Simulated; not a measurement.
```
Cd Rh S
1.0
     3.70879    0.00000    0.00000
    -1.85440    3.21191    0.00000
     0.00000    0.00000   34.47175
Cd Rh S
3 6 12
Direct
  0.00000 0.00000 0.00000
  0.66667 0.33333 0.33333
  0.33333 0.66667 0.66667
  0.66667 0.33333 0.10728
  0.33333 0.66667 0.44061
  0.00000 0.00000 0.77395
  0.00000 0.00000 0.22605
  0.66667 0.33333 0.55939
  0.33333 0.66667 0.89272
  0.66667 0.33333 0.20466
  0.33333 0.66667 0.53799
  0.00000 0.00000 0.87133
  0.66667 0.33333 0.04304
  0.33333 0.66667 0.37637
  0.00000 0.00000 0.70971
  0.00000 0.00000 0.12867
  0.66667 0.33333 0.46201
  0.33333 0.66667 0.79534
  0.00000 0.00000 0.29029
  0.66667 0.33333 0.62363
  0.33333 0.66667 0.95696
```

Space group R-3m; a cell that goes back to a database of computed crystals (as listed there, or changed since), not necessarily the ambient phase; started from the MgIn2Se4-166 prototype, which need not be the ambient phase; computed without spin polarisation.

Theory: DFT, r2SCAN+rVV10, plane waves, PAW.

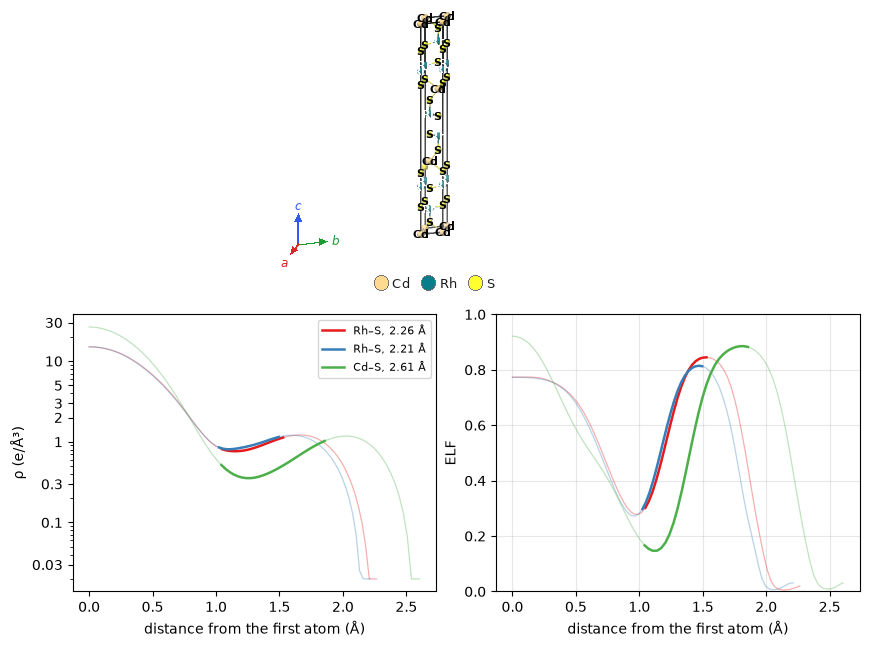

CdRh$_{2}$S$_{4}$. Valence electron density and ELF along straight lines between neighbouring atoms. Thin, pale parts lie inside the atomic spheres. The structure is drawn too.

The density is the valence pseudo-density of a PAW calculation; it isn't the true density close to the nuclei.

Question: What can be read from the curves?

Answer: Rh–S (2.26 Å): ρ is about 0.76 e/Å³ halfway; the ELF peaks at about 0.85 in the valence shell of S, 0.7 Å from its nucleus, and is about 0.40 at the midpoint.
Rh–S (2.21 Å): the density is about 0.81 e/Å³ at the midpoint; the ELF peaks at about 0.80 in the valence shell of S, 0.7 Å from its nucleus, and is about 0.40 at the midpoint.
Cd–S (2.61 Å): the density is about 0.36 e/Å³ at the midpoint; the ELF peaks at about 0.90 in the valence shell of S, 0.8 Å from its nucleus, and drops to about 0.15 between the two atoms.

Time and hardware: the r2SCAN+rVV10 relaxation behind this (7 atoms in its input) took 2.1 min of wall time on 4 threads of Arm Neoverse V1, with a peak memory of 1.2 GiB. Command: `dft run input.yaml --threads 4 --pin off --max-ram 4608MiB --backend cpu --events-out ev --progress --plain --runs-dir out`. The host was shared, and the program was a development build.
